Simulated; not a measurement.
# Zr2Zn: a trial structure relaxed, part 2 of 3

Where does Zr2Zn go from the start given, TbCd2 type (P6/mmm, No. 191)?

DFT PBE, scalar-relativistic, plane waves, PAW.

## (3) Relaxing cell and atoms

input.yaml

```yaml
crystal:
  lattice:
    - [4.5926873448, 0.0, 0.0]
    - [-2.2963436724, 3.9773839123, 0.0]
    - [0.0, 0.0, 3.2303318617]
  atoms:
    - { symbol: Zr, position: [0.3333333333, 0.6666666667, 0.5] }
    - { symbol: Zr, position: [0.6666666667, 0.3333333333, 0.5] }
    - { symbol: Zn, position: [0.0, 0.0, 0.0] }
basis:
  ecutwfc: 420
kpoints:
  mp_grid: { grid: [12, 12, 14] }
hamiltonian:
  xc: pbe
scf:
  occupations: { method: gaussian, width: 0.1 }
output:
  forces: true
  stress: true
  eigenvalues: true
relax:
  adjacent_minimum: "off"
  f_tol: 0.01
  max_steps: 80
  cell: { stress_tol: 0.05 }
```

Command:

```sh
> dft run input.yaml --threads 1 --pin off --max-ram 2560MiB --backend cpu --events-out ev --progress --plain --runs-dir out
```

Log:

```text
Warning: RAYON_NUM_THREADS=1 ignored (pool sized by the plan → 1); use --threads N
Engine: dft, aarch64-unknown-linux-gnu
Pseudopotentials: kind: paw
Pseudopotential: Zr, paw, valence charge 12, recommended cutoff 420 eV (normal), Zr.paw
Pseudopotential: Zn, paw, valence charge 12, recommended cutoff 420 eV (normal), Zn.paw
Functional definition: PBE
  parameter kappa = 0.804
  parameter beta = 0.06672455060314922
  exchange = pbe_x(kappa = kappa, mu = beta*pi^2/3)
  correlation = pbe_c(beta = beta)
Crystal: 3 atoms, lattice volume = 59.008 Å³
Basis set: ecut = 420 eV, 1145 PW (Γ), exchange–correlation on 64×64×48 points (8 copies of the dense FFT grid, shifted against one another)
Bands: 22, of which v1, the nominal top of the filled ones, is band 18 counted from 1 (17 counted from 0)
Symmetry: 24 space group operations
Space group: P6/mmm (ITA 191), of the structure as read, at distance tolerance 3.9e-5 Å
k-points: 152 of 2016
Non-local potential: Zr, projectors of the file, l = 0: 3, l = 1: 2, l = 2: 2, l = 3: 2
Non-local potential: Zn, projectors of the file, l = 0: 2, l = 1: 2, l = 2: 3, l = 3: 1
PAW form: soft (Blöchl's): semilocal exchange-correlation on the pseudo side does not see the compensation charge
PAW one-centre angular grid: Zr, 590 points (default); XC on 64 Gauss nodes
PAW one-centre angular grid: Zn, 590 points (default); XC on 64 Gauss nodes
Initial density: superposition of atomic densities (neutral atoms: chi_scale 0, normalization atom), corrected by the library's trained network
Initial wavefunctions: pseudopotential atomic-orbital guess
Functional: x = pbe(κ = 0.804, μ = 0.2195149727645171), c = pbe(β = 0.06672455060314922)
SCF iter   1: F=—  HF=-11685.749990 eV  |F-HF|=—  |Δ(HF+E_count)|=         —  Δρ=5.69e-3  dr2=2.01e-2  ethr=1.77e-3  ⟨swp⟩=5.0  Hψ=14572  notcnv=0
preconditioner: auto → Kerker (q_TF=auto, 2.513 Å⁻¹)  [metal: Δε(μ)=0.006 eV  Ē_g=6.036 eV  σ=0.100 eV  W_gap=0.03  n_scr=20 (ndim 8)  ℏωp=21.6 eV  f_vac=0.000  D(μ)=4.53/eV (n_scr^D=56)]
SCF iter   2: F=—  HF=-11685.749525 eV  |F-HF|=—  |Δ(HF+E_count)|=   4.65e-4  Δρ=3.50e-3  dr2=7.27e-3  ethr=5.58e-5  ⟨swp⟩=1.0  Hψ=4561  notcnv=0
SCF iter   3: F=—  HF=-11685.749569 eV  |F-HF|=—  |Δ(HF+E_count)|=   4.38e-5  Δρ=1.94e-3  dr2=1.31e-3  ethr=2.02e-5  ⟨swp⟩=2.0  Hψ=4802  notcnv=0
SCF iter   4: F=—  HF=-11685.748840 eV  |F-HF|=—  |Δ(HF+E_count)|=   7.29e-4  Δρ=4.52e-4  dr2=1.21e-4  ethr=3.63e-6  ⟨swp⟩=2.0  Hψ=4617  notcnv=0
SCF iter   5: F=—  HF=-11685.748836 eV  |F-HF|=—  |Δ(HF+E_count)|=   3.25e-6  Δρ=1.17e-4  dr2=6.88e-6  ethr=3.36e-7  ⟨swp⟩=2.3  Hψ=4768  notcnv=0
SCF iter   6: F=—  HF=-11685.748840 eV  |F-HF|=—  |Δ(HF+E_count)|=   3.43e-6  Δρ=2.39e-5  dr2=2.54e-7  ethr=1.91e-8  ⟨swp⟩=2.0  Hψ=5094  notcnv=0
SCF iter   7: F=-11685.748840 eV  HF=-11685.748840 eV  |F-HF|=3.23e-8  |Δ(HF+E_count)|=   2.54e-8  Δρ=9.15e-6  dr2=4.09e-8  ethr=2.78e-10  ⟨swp⟩=4.2  Hψ=12300  notcnv=0
SCF 1 converged in 7 iterations: F = -11685.748840 eV  dr2 = 4.09e-8
relax step   1: F+E_penalty+E_count = -11685.74883991 eV  Δ(F+E_penalty+E_count) = +0.000e0 eV  max|allowed force component| = 5.243e-17 eV/Å  Δτ_max = 0.0000 Å  P = +2.909 GPa  Ω = 59.008 Å³  (7 SCF iters, dr2 threshold 1.00e-7 eV, accepted)
Crystal: 3 atoms, lattice volume = 59.659 Å³
Initial density: handed on by an earlier stage of this run
Initial wavefunctions: those handed on with the density
iter 1 solved again at ethr=2.69e-4 eV; its pass at ethr=3.10e-3 eV (dr2=9.68e-2 eV) is discarded
SCF iter   1: F=—  HF=-11686.106073 eV  |F-HF|=—  |Δ(HF+E_count)|=         —  Δρ=1.05e-2  dr2=9.82e-2  ethr=2.69e-4  ⟨swp⟩=1.5  Hψ=22867  notcnv=0
preconditioner: auto → none  [metal: Δε(μ)=0.006 eV  Ē_g=5.990 eV  σ=0.100 eV  W_gap=0.03  n_scr=8 (ndim 8)  ℏωp=21.5 eV  f_vac=0.000  D(μ)=4.13/eV (n_scr^D=44)]
SCF iter   2: F=—  HF=-11686.075157 eV  |F-HF|=—  |Δ(HF+E_count)|=   3.09e-2  Δρ=2.35e-3  dr2=1.17e-3  ethr=2.69e-4  ⟨swp⟩=3.0  Hψ=6442  notcnv=0
SCF iter   3: F=—  HF=-11686.074991 eV  |F-HF|=—  |Δ(HF+E_count)|=   1.66e-4  Δρ=1.05e-3  dr2=2.56e-4  ethr=3.26e-6  ⟨swp⟩=2.1  Hψ=6392  notcnv=0
SCF iter   4: F=—  HF=-11686.074989 eV  |F-HF|=—  |Δ(HF+E_count)|=   2.20e-6  Δρ=4.39e-4  dr2=5.75e-5  ethr=7.12e-7  ⟨swp⟩=2.3  Hψ=5502  notcnv=0
SCF iter   5: F=—  HF=-11686.074979 eV  |F-HF|=—  |Δ(HF+E_count)|=   9.66e-6  Δρ=7.01e-5  dr2=1.37e-6  ethr=1.60e-7  ⟨swp⟩=2.4  Hψ=5423  notcnv=0
SCF iter   6: F=-11686.074980 eV  HF=-11686.074980 eV  |F-HF|=1.15e-8  |Δ(HF+E_count)|=   9.83e-7  Δρ=1.88e-5  dr2=1.31e-7  ethr=8.33e-10  ⟨swp⟩=7.4  Hψ=19021  notcnv=0
SCF 2 converged in 6 iterations: F = -11686.074980 eV  dr2 = 1.31e-7
relax step   2: F+E_penalty+E_count = -11686.07498029 eV  Δ(F+E_penalty+E_count) = -3.261e-1 eV  max|allowed force component| = 7.401e-17 eV/Å  Δτ_max = 0.0000 Å  P = +0.991 GPa  Ω = 59.659 Å³  energy of the carried Pulay correction = -2.267e-4 eV  (6 SCF iters, dr2 threshold 3.00e-7 eV, accepted)
Crystal: 3 atoms, lattice volume = 59.074 Å³
Basis set: ecut = 420 eV, 1143 PW (Γ), exchange–correlation on 64×64×48 points (8 copies of the dense FFT grid, shifted against one another)
iter 1 solved again at ethr=1.96e-4 eV; its pass at ethr=3.10e-3 eV (dr2=7.07e-2 eV) is discarded
SCF iter   1: F=—  HF=-11686.219894 eV  |F-HF|=—  |Δ(HF+E_count)|=         —  Δρ=9.15e-3  dr2=7.16e-2  ethr=1.96e-4  ⟨swp⟩=1.9  Hψ=25926  notcnv=0
preconditioner: auto → none  [metal: Δε(μ)=0.007 eV  Ē_g=14.282 eV  σ=0.100 eV  W_gap=0.04  n_scr=8 (ndim 8)  ℏωp=27.3 eV  f_vac=0.000  D(μ)=3.17/eV (n_scr^D=32)]
SCF iter   2: F=—  HF=-11686.197646 eV  |F-HF|=—  |Δ(HF+E_count)|=   2.22e-2  Δρ=2.46e-3  dr2=2.17e-3  ethr=1.96e-4  ⟨swp⟩=2.2  Hψ=5155  notcnv=0
SCF iter   3: F=—  HF=-11686.197796 eV  |F-HF|=—  |Δ(HF+E_count)|=   1.50e-4  Δρ=1.19e-3  dr2=3.19e-4  ethr=6.03e-6  ⟨swp⟩=2.0  Hψ=6082  notcnv=0
SCF iter   4: F=—  HF=-11686.197765 eV  |F-HF|=—  |Δ(HF+E_count)|=   3.08e-5  Δρ=5.13e-4  dr2=6.15e-5  ethr=8.85e-7  ⟨swp⟩=2.9  Hψ=7009  notcnv=0
SCF iter   5: F=—  HF=-11686.197763 eV  |F-HF|=—  |Δ(HF+E_count)|=   2.40e-6  Δρ=1.90e-4  dr2=1.33e-5  ethr=1.71e-7  ⟨swp⟩=3.2  Hψ=6680  notcnv=0
SCF iter   6: F=—  HF=-11686.197762 eV  |F-HF|=—  |Δ(HF+E_count)|=   6.47e-7  Δρ=4.99e-5  dr2=1.01e-6  ethr=3.71e-8  ⟨swp⟩=2.0  Hψ=4888  notcnv=0
SCF iter   7: F=-11686.197762 eV  HF=-11686.197762 eV  |F-HF|=2.20e-8  |Δ(HF+E_count)|=   7.90e-8  Δρ=1.04e-5  dr2=5.00e-8  ethr=8.33e-10  ⟨swp⟩=7.6  Hψ=19222  notcnv=0
SCF 3 converged in 7 iterations: F = -11686.197762 eV  dr2 = 5.00e-8
relax step   3: F+E_penalty+E_count = -11686.19776216 eV  Δ(F+E_penalty+E_count) = -1.228e-1 eV  max|allowed force component| = 1.542e-16 eV/Å  Δτ_max = 0.0000 Å  P = +1.583 GPa  Ω = 59.074 Å³  energy of the carried Pulay correction = -1.397e-4 eV  (7 SCF iters, dr2 threshold 3.00e-7 eV, accepted)
Crystal: 3 atoms, lattice volume = 60.367 Å³
Basis set: ecut = 420 eV, 1155 PW (Γ), exchange–correlation on 64×64×48 points (8 copies of the dense FFT grid, shifted against one another)
iter 1 solved again at ethr=2.76e-5 eV; its pass at ethr=3.10e-3 eV (dr2=9.94e-3 eV) is discarded
SCF iter   1: F=—  HF=-11686.220261 eV  |F-HF|=—  |Δ(HF+E_count)|=         —  Δρ=4.02e-3  dr2=9.80e-3  ethr=2.76e-5  ⟨swp⟩=2.5  Hψ=24670  notcnv=0
preconditioner: auto → none  [metal: Δε(μ)=0.004 eV  Ē_g=6.007 eV  σ=0.100 eV  W_gap=0.02  n_scr=8 (ndim 8)  ℏωp=21.4 eV  f_vac=0.000  D(μ)=3.00/eV (n_scr^D=32)]
SCF iter   2: F=—  HF=-11686.217718 eV  |F-HF|=—  |Δ(HF+E_count)|=   2.54e-3  Δρ=1.41e-3  dr2=6.01e-4  ethr=2.72e-5  ⟨swp⟩=2.7  Hψ=6057  notcnv=0
SCF iter   3: F=—  HF=-11686.217533 eV  |F-HF|=—  |Δ(HF+E_count)|=   1.84e-4  Δρ=7.79e-4  dr2=2.11e-4  ethr=1.67e-6  ⟨swp⟩=3.2  Hψ=6263  notcnv=0
SCF iter   4: F=—  HF=-11686.217497 eV  |F-HF|=—  |Δ(HF+E_count)|=   3.64e-5  Δρ=2.58e-4  dr2=1.16e-5  ethr=5.85e-7  ⟨swp⟩=2.9  Hψ=6312  notcnv=0
SCF iter   5: F=—  HF=-11686.217501 eV  |F-HF|=—  |Δ(HF+E_count)|=   3.67e-6  Δρ=3.23e-5  dr2=3.66e-7  ethr=3.23e-8  ⟨swp⟩=2.2  Hψ=6020  notcnv=0
SCF iter   6: F=-11686.217501 eV  HF=-11686.217501 eV  |F-HF|=3.29e-8  |Δ(HF+E_count)|=   1.20e-7  Δρ=8.84e-6  dr2=6.18e-8  ethr=8.33e-10  ⟨swp⟩=7.6  Hψ=18928  notcnv=0
SCF 4 converged in 6 iterations: F = -11686.217501 eV  dr2 = 6.18e-8
relax step   4: F+E_penalty+E_count = -11686.21750072 eV  Δ(F+E_penalty+E_count) = -1.974e-2 eV  max|allowed force component| = 3.701e-17 eV/Å  Δτ_max = 0.0000 Å  P = -0.307 GPa  Ω = 60.367 Å³  energy of the carried Pulay correction = -4.816e-4 eV  (6 SCF iters, dr2 threshold 3.00e-7 eV, accepted)
Crystal: 3 atoms, lattice volume = 60.083 Å³
iter 1 solved again at ethr=3.04e-6 eV; its pass at ethr=3.10e-3 eV (dr2=1.09e-3 eV) is discarded
SCF iter   1: F=—  HF=-11686.218465 eV  |F-HF|=—  |Δ(HF+E_count)|=         —  Δρ=1.06e-3  dr2=1.19e-3  ethr=3.04e-6  ⟨swp⟩=3.0  Hψ=22671  notcnv=0
preconditioner: auto → none  [metal: Δε(μ)=0.009 eV  Ē_g=5.952 eV  σ=0.100 eV  W_gap=0.05  n_scr=8 (ndim 8)  ℏωp=21.4 eV  f_vac=0.000  D(μ)=2.91/eV (n_scr^D=32)]
SCF iter   2: F=—  HF=-11686.218156 eV  |F-HF|=—  |Δ(HF+E_count)|=   3.09e-4  Δρ=3.70e-4  dr2=8.37e-5  ethr=3.04e-6  ⟨swp⟩=2.0  Hψ=5478  notcnv=0
SCF iter   3: F=—  HF=-11686.218135 eV  |F-HF|=—  |Δ(HF+E_count)|=   2.05e-5  Δρ=1.87e-4  dr2=9.94e-6  ethr=2.32e-7  ⟨swp⟩=3.0  Hψ=5993  notcnv=0
SCF iter   4: F=—  HF=-11686.218135 eV  |F-HF|=—  |Δ(HF+E_count)|=   7.64e-7  Δρ=7.08e-5  dr2=1.09e-6  ethr=2.76e-8  ⟨swp⟩=2.7  Hψ=6106  notcnv=0
iter 5 did not close the SCF: its close was put off for the readings that it lacked (scf_convergence_deferred on its scf_iter line)
SCF iter   5: F=-11686.218135 eV  HF=-11686.218135 eV  |F-HF|=7.79e-9  |Δ(HF+E_count)|=   2.22e-7  Δρ=1.92e-5  dr2=1.02e-7  ethr=3.02e-9  ⟨swp⟩=2.1  Hψ=5282  notcnv=0
SCF iter   6: F=-11686.218135 eV  HF=-11686.218135 eV  |F-HF|=1.35e-9  |Δ(HF+E_count)|=   2.26e-8  Δρ=3.26e-6  dr2=3.04e-9  ethr=2.83e-10  ⟨swp⟩=4.6  Hψ=18114  notcnv=0
SCF 5 converged in 6 iterations: F = -11686.218135 eV  dr2 = 3.04e-9
relax step   5: F+E_penalty+E_count = -11686.21813490 eV  Δ(F+E_penalty+E_count) = -6.342e-4 eV  max|allowed force component| = 9.252e-17 eV/Å  Δτ_max = 0.0000 Å  P = +0.115 GPa  Ω = 60.083 Å³  energy of the carried Pulay correction = -4.178e-4 eV  (6 SCF iters, dr2 threshold 3.00e-7 eV, accepted)
Crystal: 3 atoms, lattice volume = 60.160 Å³
iter 1 solved again at ethr=1.53e-7 eV; its pass at ethr=3.10e-3 eV (dr2=5.52e-5 eV) is discarded
SCF iter   1: F=—  HF=-11686.218170 eV  |F-HF|=—  |Δ(HF+E_count)|=         —  Δρ=2.15e-4  dr2=5.17e-5  ethr=1.53e-7  ⟨swp⟩=3.2  Hψ=20972  notcnv=0
preconditioner: auto → none  [metal: Δε(μ)=0.013 eV  Ē_g=5.972 eV  σ=0.100 eV  W_gap=0.07  n_scr=8 (ndim 8)  ℏωp=21.4 eV  f_vac=0.000  D(μ)=2.94/eV (n_scr^D=32)]
SCF iter   2: F=—  HF=-11686.218160 eV  |F-HF|=—  |Δ(HF+E_count)|=   1.02e-5  Δρ=8.09e-5  dr2=4.41e-6  ethr=1.44e-7  ⟨swp⟩=2.1  Hψ=5375  notcnv=0
SCF iter   3: F=—  HF=-11686.218159 eV  |F-HF|=—  |Δ(HF+E_count)|=   1.48e-6  Δρ=3.45e-5  dr2=3.73e-7  ethr=1.22e-8  ⟨swp⟩=3.0  Hψ=6192  notcnv=0
iter 4 did not close the SCF: its close was put off for the readings that it lacked (scf_convergence_deferred on its scf_iter line)
SCF iter   4: F=-11686.218159 eV  HF=-11686.218159 eV  |F-HF|=8.04e-10  |Δ(HF+E_count)|=   4.98e-8  Δρ=1.17e-5  dr2=2.88e-8  ethr=1.04e-9  ⟨swp⟩=2.6  Hψ=6136  notcnv=0
iter 5 did not close the SCF: its close was put off for the readings that it lacked (scf_convergence_deferred on its scf_iter line)
SCF iter   5: F=-11686.218159 eV  HF=-11686.218159 eV  |F-HF|=2.07e-10  |Δ(HF+E_count)|=   2.40e-9  Δρ=2.78e-6  dr2=2.06e-9  ethr=8.01e-11  ⟨swp⟩=2.3  Hψ=5725  notcnv=0
SCF iter   6: F=-11686.218159 eV  HF=-11686.218159 eV  |F-HF|=6.73e-11  |Δ(HF+E_count)|=  6.97e-10  Δρ=6.24e-7  dr2=1.05e-10  ethr=5.74e-12  ⟨swp⟩=3.4  Hψ=15141  notcnv=0
SCF 6 converged in 6 iterations: F = -11686.218159 eV  dr2 = 1.05e-10
relax step   6: F+E_penalty+E_count = -11686.21815851 eV  Δ(F+E_penalty+E_count) = -2.362e-5 eV  max|allowed force component| = 1.018e-16 eV/Å  Δτ_max = 0.0000 Å  P = +0.001 GPa  Ω = 60.160 Å³  energy of the carried Pulay correction = -4.359e-4 eV  (6 SCF iters, dr2 threshold 8.11e-8 eV, accepted)
Basis set: ecut = 420 eV, 1155 PW (Γ), exchange–correlation on 72×72×40 points (8 copies of the dense FFT grid, shifted against one another)
Initial wavefunctions: pseudopotential atomic-orbital guess (no wavefunctions were taken with the density)
iter 1 solved again at ethr=7.47e-8 eV; its pass at ethr=3.10e-3 eV (dr2=2.69e-5 eV) is discarded
SCF iter   1: F=—  HF=-11686.218560 eV  |F-HF|=—  |Δ(HF+E_count)|=         —  Δρ=7.13e-4  dr2=8.58e-6  ethr=7.47e-8  ⟨swp⟩=3.0  Hψ=22841  notcnv=0
preconditioner: auto → none  [metal: Δε(μ)=0.015 eV  Ē_g=5.966 eV  σ=0.100 eV  W_gap=0.08  n_scr=8 (ndim 8)  ℏωp=21.4 eV  f_vac=0.000  D(μ)=2.94/eV (n_scr^D=32)]
SCF iter   2: F=—  HF=-11686.219165 eV  |F-HF|=—  |Δ(HF+E_count)|=   6.05e-4  Δρ=3.59e-4  dr2=2.78e-6  ethr=2.38e-8  ⟨swp⟩=2.0  Hψ=4117  notcnv=0
SCF iter   3: F=—  HF=-11686.219360 eV  |F-HF|=—  |Δ(HF+E_count)|=   1.95e-4  Δρ=7.37e-5  dr2=1.19e-6  ethr=7.71e-9  ⟨swp⟩=2.0  Hψ=4676  notcnv=0
SCF iter   4: F=—  HF=-11686.219364 eV  |F-HF|=—  |Δ(HF+E_count)|=   3.68e-6  Δρ=7.34e-6  dr2=5.35e-9  ethr=3.31e-9  ⟨swp⟩=2.0  Hψ=4588  notcnv=0
SCF iter   5: F=—  HF=-11686.219364 eV  |F-HF|=—  |Δ(HF+E_count)|=   6.15e-8  Δρ=2.40e-6  dr2=5.43e-10  ethr=1.49e-11  ⟨swp⟩=2.1  Hψ=4411  notcnv=0
SCF iter   6: F=—  HF=-11686.219364 eV  |F-HF|=—  |Δ(HF+E_count)|=   6.26e-9  Δρ=3.95e-7  dr2=4.01e-11  ethr=1.51e-12  ⟨swp⟩=2.2  Hψ=4873  notcnv=0
SCF iter   7: F=-11686.219364 eV  HF=-11686.219364 eV  |F-HF|=7.28e-12  |Δ(HF+E_count)|=  6.18e-11  Δρ=6.53e-8  dr2=9.97e-13  ethr=1.00e-12  ⟨swp⟩=5.0  Hψ=13951  notcnv=0
SCF 7 converged in 7 iterations: F = -11686.219364 eV  dr2 = 9.97e-13
relax step   7: F+E_penalty+E_count = -11686.21936377 eV  Δ(F+E_penalty+E_count) = -1.205e-3 eV  max|allowed force component| = 9.252e-17 eV/Å  Δτ_max = 0.0000 Å  P = +0.019 GPa  Ω = 60.160 Å³  stress off target by 3.68e-2 GPa  SCF on the basis re-selected at this cell (its energy is not comparable with the rows above)  (7 SCF iters)
basis re-selected at this cell: Δ(F+E_penalty+E_count) = -1.205e-3 eV, ΔP = +0.018 GPa vs the last step (what re-selecting the basis moved, of the pressure what is left beyond the Pulay correction that the steps carried, after the strain that the cell walked since its last selection, with what the two solves' SCF thresholds leave and, on support functions, any second-order correction that the steps lacked; it is no measure of the basis error at this ecutwfc). The dense FFT grid was sized anew with the basis: this SCF ran on 36×36×20 points, the steps before it on 32×32×24, so part of this shift can come from that change (see relax.cell in the input reference). This SCF's stress stands 3.68e-2 GPa from its target on what of the cell is left free (relax.cell.stress_tol is 5.00e-2 GPa) and its largest allowed force component is 9.25e-17 eV/Å (relax.f_tol is 1.00e-2 eV/Å): within both
SCF converged after 7 iterations
Free energy (F): -11686.219364 eV
Harris-Foulkes:  -11686.219364 eV  (|F-HF|=7.28e-12)
Internal energy: -11686.204672 eV  (E = F + TS)
E sigma→0 (E₀):  -11686.212018 eV
Entropy (-TS):   -0.014691 eV (-4.897 meV/atom)
Fermi energy:    13.334916 eV
--- Per-component energies (eV) ---
  E_band       = -119.188223
  E_kinetic    = 799.742706
  E_local      = -2822.491469  (includes V_loc(G=0)·N_el)
  E_nonlocal   = 773.391691
  E_hartree    = 1059.316653
  E_xc         = -461.280522
  E_vxc        = -434.946300  (∫ρ·V_xc dr)
  E_paw        = -7733.708332  (= ΣΔE_a)
  E_vpaw       = -553.517864  (= ΣTr[D̂ρ^β])
  E_aug_tail   = -0.000303  (compensation charges beyond the density's cutoff)
  E_ewald      = -3301.175095
  E_smearing   = -0.014691  (= −TS)
  E_closure    = -0.000000  (closes the sum)
  Σ components = -11686.219364   (vs F -11686.219364, Δ=0.00e0)
--- Forces (eV/Å), atoms counted from 1 ---
  atom   1  Zr     0.00000000     0.00000000     0.00000000
  atom   2  Zr     0.00000000    -0.00000000    -0.00000000
  atom   3  Zn    -0.00000000     0.00000000     0.00000000
  max |Σ_I F_I| component: 2.89e-30 eV/Å
--- Stress (GPa, compression-positive) ---
        0.036776       0.000000       0.000000
        0.000000       0.036776      -0.000000
        0.000000      -0.000000      -0.017638
  P = ⅓ Tr σ = 0.0186 GPa (0.186 kbar)
--- Band table (eV; the first three rows and the last of 152) ---
  k-point 0: bands = ["-35.3091", "-35.0391", "-13.7741", "-13.7741", "-12.8479", "-12.8479", "-12.6141", "-12.4137", "6.1529", "6.5617", "6.6943", "6.6943", "6.8552", "6.8552", "11.5361", "11.6939", "11.6939", "12.7999", "13.9379", "13.9379", "16.3797", "16.6798"]
  k-point 1: bands = ["-35.3007", "-35.0311", "-13.7648", "-13.7648", "-12.8407", "-12.8407", "-12.6895", "-12.4818", "6.2327", "6.6242", "6.6937", "6.6937", "6.8333", "6.8333", "11.7268", "11.7667", "11.7667", "13.0611", "13.8924", "13.8924", "16.2443", "16.2443"]
  k-point 2: bands = ["-35.2769", "-35.0086", "-13.7385", "-13.7385", "-12.8968", "-12.8207", "-12.8207", "-12.6695", "6.4096", "6.6918", "6.6918", "6.7740", "6.7740", "6.8568", "11.9751", "11.9751", "12.2578", "13.6873", "13.6873", "13.8231", "15.5681", "15.5681"]
  k-point 151: bands = ["-35.0059", "-35.0059", "-13.8475", "-13.8475", "-13.6988", "-13.1459", "-13.1459", "-12.5690", "6.4865", "6.4865", "6.7533", "6.7533", "6.8299", "9.6731", "11.4129", "11.6222", "11.6222", "13.8786", "13.8786", "15.4089", "15.8560", "15.9803"]
--- Relaxed structure (6 steps of the walk, 6 accepted, 1 SCFs on fresh bases) ---
  F+E_penalty+E_count = -11686.21936377 eV   max|allowed force component| = 9.252e-17 eV/Å   (the final SCF, on the basis selected at the relaxed cell)
  cell:  # Å, volume = 60.1603 Å³
    - [4.932188476895313, 6.058599630532398e-34, 0.0]
    - [-2.4660942384476563, 4.271400517244218, 0.0]
    - [0.0, 0.0, 2.8556176718569968]
  atoms:
    - { symbol: Zr, position: [0.33333333333333337, 0.6666666666666667, 0.5] }
    - { symbol: Zr, position: [0.6666666666666665, 0.33333333333333337, 0.5] }
    - { symbol: Zn, position: [-2.114755647460294e-35, -2.690112656499877e-36, 0.0] }
```

Run time: 1.7 min. Hardware: 1 thread of Arm Neoverse V1, shared host; peak memory 0.47 GiB.

Relaxation path:

```
step  E - E(step 1) (eV/cell)  largest force component (eV/Å)  pressure (GPa)  volume (Å³)
   1                   0.0000                          0.0000            2.91        59.01
   2                  -0.3261                          0.0000            0.99        59.66
   3                  -0.4489                          0.0000            1.58        59.07
   4                  -0.4687                          0.0000           -0.31        60.37
   5                  -0.4693                          0.0000            0.11        60.08
   6                  -0.4693                          0.0000            0.00        60.16
   7                  -0.4705                          0.0000            0.02        60.16
```

Step 1 is the start. Step 7 repeats the geometry before it on a plane-wave basis chosen anew for that cell, so its energy need not be comparable with the rows above.

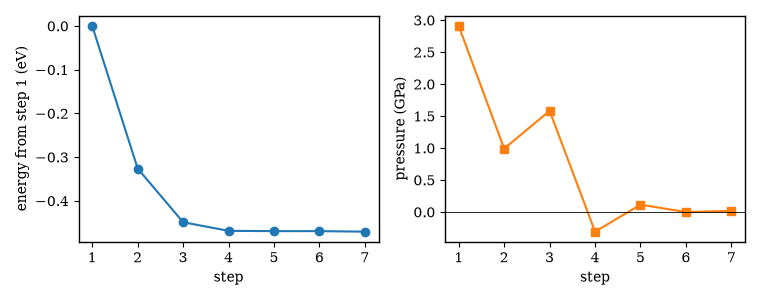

Energy and pressure along the relaxation.

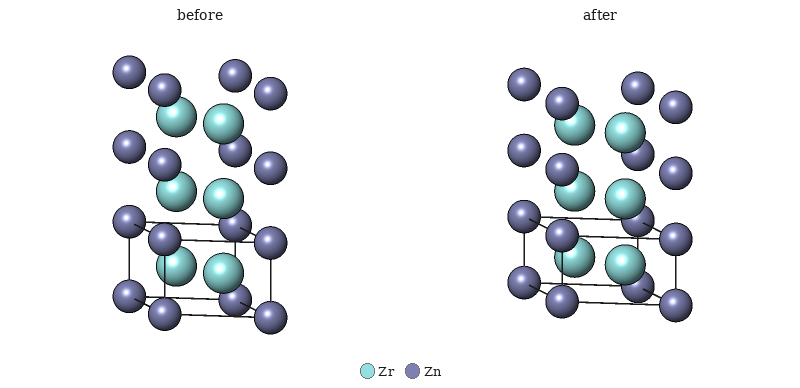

Before and after, at one scale.

|  | before | after | change |
| --- | --- | --- | --- |
| a (Å) | 4.593 | 4.932 | +7.4 % |
| b (Å) | 4.593 | 4.932 | +7.4 % |
| c (Å) | 3.230 | 2.856 | -11.6 % |
| volume (Å³/atom) | 19.67 | 20.05 | +2.0 % |
| shortest distance (Å) | 2.652 | 2.848 | +7.4 % |
| space group (0.01 Å) | P6/mmm | P6/mmm | same |

The run keeps the 24 symmetry operations of the start, so it could not have lowered the symmetry.

(Part 2 of 3 ends here.)
